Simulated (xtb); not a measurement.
# C3H10AgP (SMILES [H][Ag]<-[P](C)(C)C) at GFN2-xTB

Aim: a geometry optimisation of C3H10AgP. 

Program for the calculation: xtb 6.7.1.

1 further run of the same task is left out (set aside as unsound or not needed).

**1. Starting point**

The species is C3H10AgP (15 atoms), meant as a singlet with charge 0. As SMILES, `[H][Ag]<-[P](C)(C)C`. All atoms were displaced at random from a relaxed shape. The run starts from this shape.

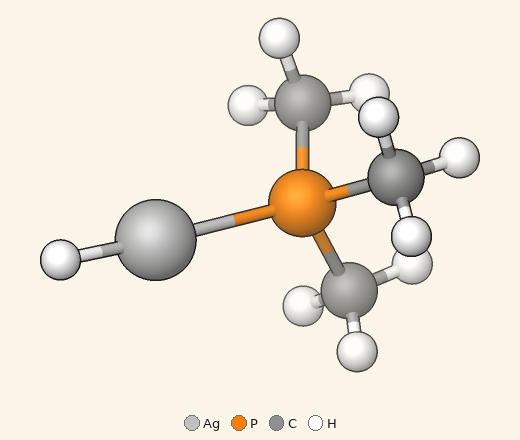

Viewed from a chosen angle; silver light grey, phosphorus orange, carbon grey, hydrogen white.

**2. A geometry optimisation at GFN2-xTB**

Input file xtb.inp:

```
$chrg 0
$spin 0
$opt
   engine=inertial
$end
```

Input file coord:

```
$coord
     -0.061850736059      0.010676952604     -5.199638123692  ag
     -0.055954790550      0.185533310916     -0.635269231315  p
      2.279652213181     -1.866312417942      0.972264091120  c
      0.473981106579      3.056745390150      0.871352716065  c
     -2.957308001472     -1.047286218268      0.952705425730  c
      2.064582482937     -1.875269719772      3.045104677222  h
      4.271140089618     -1.396734373233      0.368855642266  h
      2.250418150033     -3.893402734566      0.344402586213  h
      2.336570764055      3.746722192773      0.312069372221  h
     -1.024515018466      4.226221299636      0.420634138080  h
      0.526232033925      2.852352612510      3.008066045179  h
     -4.492049073587     -0.093503648646      0.373995697325  h
     -3.380587756127     -2.975128118827      0.462075831993  h
     -2.678951343314     -1.051632588354      3.012676976923  h
      0.069088387116      0.036244947070     -8.207912038745  h
$end
```

The run is started by

```bash
$ xtb coord --input xtb.inp --opt normal --gfn 2 | tee coord.out
```

The log of the run:

```text
* xtb version 6.7.1
[...]
          :  # basis functions                  42          :
[...]
          :  # electrons                        38          :
[...]
          :  Hamiltonian                  GFN2-xTB          :
[...]
          :  net charge                          0          :
          :  unpaired electrons                  0          :
[...]
   *** convergence criteria satisfied after 13 iterations ***
[...]
   *** GEOMETRY OPTIMIZATION CONVERGED AFTER 59 CYCLES ***
[...]
   *** convergence criteria satisfied after 3 iterations ***
[...]
         ::                     SUMMARY                     ::
         :::::::::::::::::::::::::::::::::::::::::::::::::::::
         :: total energy             -17.969858451763 Eh    ::
         :: gradient norm              0.000994716009 Eh/a0 ::
         :: HOMO-LUMO gap              3.872367052217 eV    ::
         ::.................................................::
         :: SCC energy               -18.164461426796 Eh    ::
         :: -> isotropic ES            0.006156530214 Eh    ::
         :: -> anisotropic ES          0.007398160821 Eh    ::
         :: -> anisotropic XC         -0.011613012740 Eh    ::
         :: -> dispersion             -0.010784825876 Eh    ::
         :: repulsion energy           0.194602975033 Eh    ::
         :: add. restraining           0.000000000000 Eh    ::
         :: total charge              -0.000000000000 e     ::
         :::::::::::::::::::::::::::::::::::::::::::::::::::::
[...]
        19        2.0000           -0.3251933              -8.8490 (HOMO)
        20                         -0.1828865              -4.9766 (LUMO)
[...]
     #   Z          covCN         q      C6AA      α(0)
     1  47 ag       1.850    -0.032   261.922    33.469
     2  15 p        3.711    -0.068   163.260    22.952
     3   6 c        3.700    -0.089    22.361     6.763
     4   6 c        3.699    -0.088    22.357     6.762
     5   6 c        3.699    -0.088    22.356     6.762
     6   1 h        0.926     0.053     2.287     2.365
     7   1 h        0.926     0.055     2.253     2.347
     8   1 h        0.926     0.055     2.255     2.348
     9   1 h        0.926     0.056     2.249     2.345
    10   1 h        0.926     0.055     2.254     2.348
    11   1 h        0.925     0.053     2.288     2.365
    12   1 h        0.926     0.055     2.256     2.349
    13   1 h        0.926     0.056     2.247     2.344
    14   1 h        0.925     0.053     2.288     2.366
[...]
     #   Z sym  total        # sym  WBO       # sym  WBO       # sym  WBO
 ---------------------------------------------------------------------------
     1  47 ag   1.414 --    15 h    0.963     2 p    0.403
     2  15 p    3.892 --     4 c    1.065     3 c    1.064     5 c    1.064
                             1 ag   0.403
     3   6 c    3.996 --     2 p    1.064     8 h    0.960     7 h    0.960
                             6 h    0.953
     4   6 c    3.996 --     2 p    1.065    10 h    0.960     9 h    0.960
                            11 h    0.954
     5   6 c    3.996 --     2 p    1.064    12 h    0.960    13 h    0.960
                            14 h    0.953
     6   1 h    0.997 --     3 c    0.953
     7   1 h    0.997 --     3 c    0.960
     8   1 h    0.997 --     3 c    0.960
     9   1 h    0.997 --     4 c    0.960
[...]
molecular dipole:
                 x           y           z       tot (Debye)
 q only:       -0.008      -0.006       1.587
   full:       -0.046      -0.012       3.399       8.640
molecular quadrupole (traceless):
[...]
          | TOTAL ENERGY              -17.969858451763 Eh   |
          | GRADIENT NORM               0.000994716009 Eh/α |
          | HOMO-LUMO GAP               3.872367052217 eV   |
           -------------------------------------------------
[...]
```

Standard error:

```text
normal termination of xtb
```

Wall time 1.1 s (1 thread of Intel Xeon at 2.50GHz (Skylake/Cascade Lake), shared host).

Steps, from the record of the run:

```
step  energy from the first frame kept (eV)
   0                                 0.0000
   3                                -0.2433
   6                                -0.4329
   9                                -0.4550
  12                                -0.4706
  15                                -0.4949
  18                                -0.5200
  21                                -0.5308
  24                                -0.5418
  27                                -0.5559
  30                                -0.5570
  33                                -0.5578
  36                                -0.5588
  39                                -0.5596
  42                                -0.5596
  45                                -0.5599
  48                                -0.5601
  51                                -0.5604
  54                                -0.5609
  57                                -0.5613
  59                                -0.5616
```

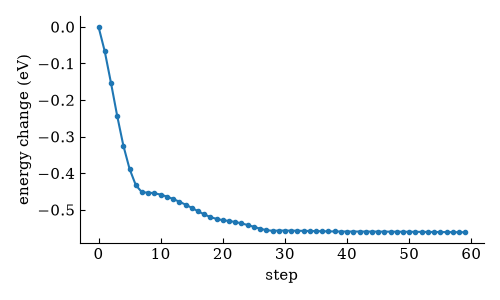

Energy along the run.

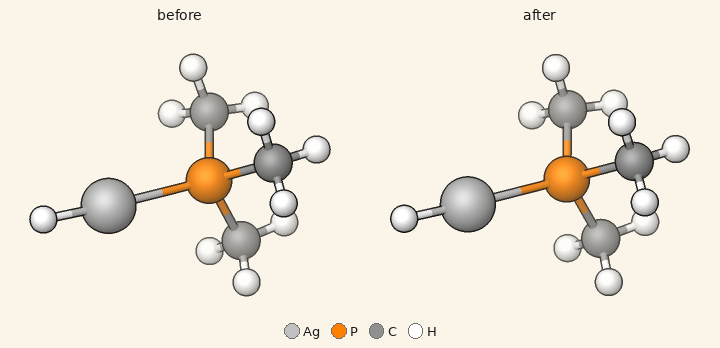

Before and after, at one scale.

After the run. Bond lengths: Ag1–P2 2.432 Å, P2–C3 1.833 Å, P2–C4 1.833 Å, P2–C5 1.833 Å, C3–H6 1.091 Å, C3–H7 1.089 Å, C3–H8 1.090 Å, C4–H9 1.090 Å, C4–H10 1.090 Å, C4–H11 1.090 Å, C5–H12 1.090 Å, C5–H13 1.090 Å, C5–H14 1.090 Å, Ag1–H15 1.559 Å. Some angles: Ag1–P2–C3 117.2°, Ag1–P2–C4 116.6°, Ag1–P2–C5 117.9°, C3–P2–C4 100.4°, C3–P2–C5 100.4°, C4–P2–C5 101.2°, P2–Ag1–H15 178.6°, P2–C3–H6 110.7°, P2–C3–H7 109.3°, P2–C3–H8 109.6°.

**3. Outcome**

At GFN2-xTB:

| quantity | value |
| --- | --- |
| total energy at the end | -17.96986 Eh |
| dipole moment | 8.64 D |
| HOMO energy | -8.85 eV |
| LUMO energy | -4.98 eV |
| HOMO–LUMO gap | 3.87 eV |
| dispersion energy | -28.32 kJ/mol |
| mean polarisability (D4 model) | 101.9 bohr³ |

At the final geometry: Bond lengths: Ag1–P2 2.432 Å, P2–C3 1.833 Å, P2–C4 1.833 Å, P2–C5 1.833 Å, C3–H6 1.091 Å, C3–H7 1.089 Å, C3–H8 1.090 Å, C4–H9 1.090 Å, C4–H10 1.090 Å, C4–H11 1.090 Å, C5–H12 1.090 Å, C5–H13 1.090 Å, C5–H14 1.090 Å, Ag1–H15 1.559 Å. Some angles: Ag1–P2–C3 117.2°, Ag1–P2–C4 116.6°, Ag1–P2–C5 117.9°, C3–P2–C4 100.4°, C3–P2–C5 100.4°, C4–P2–C5 101.2°, P2–Ag1–H15 178.6°, P2–C3–H6 110.7°, P2–C3–H7 109.3°, P2–C3–H8 109.6°. The optimisation took 59 steps and changed the energy by -0.562 eV. Mulliken charges run from -0.13 on H15 to +0.06 on H13.
